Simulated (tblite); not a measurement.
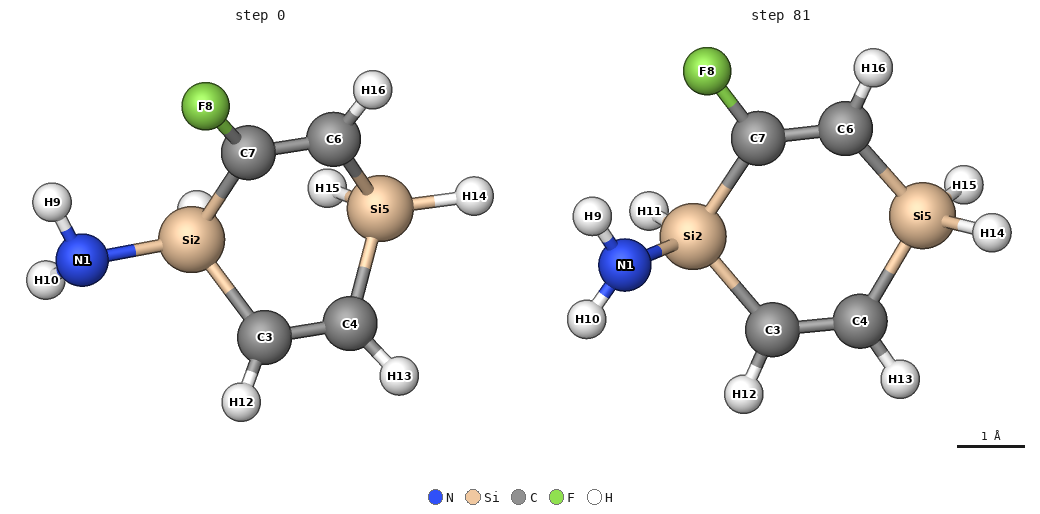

The structure of C4H8FNSi2 before (left) and after (right) a relaxation, at one scale.

Style: ball-and-stick. Shown at a tilt.

Level of theory: tblite, GFN2-xTB geometry optimisation, gas phase. 

What changed between the two?

The largest move after the best rigid fit is that of H15, 1.81 Å. Largest moves by element: H 1.81 Å, F 1.20 Å, N 0.68 Å, C 0.66 Å, Si 0.59 Å. Near-neighbour distances that change, for instance: Si2–Si5 2.969 → 3.483 Å, N1–H10 1.057 → 1.007 Å, N1–Si2 1.765 → 1.723 Å, N1–H9 1.043 → 1.008 Å. Bond angles that change, for instance: Si2–N1–H10 107.1° → 120.0°, Si2–C7–C6 115.4° → 127.4°, N1–Si2–C7 113.3° → 104.8°. Among other motions, torsion angles change about Si2–C3 by about 45°, Si2–C7 by about 45°, C4–Si5 by about 45°. Over 81 geometry steps the energy falls by 14.8 kcal/mol. The run took 1.1 s on 1 thread of Arm Neoverse N1 (shared host).
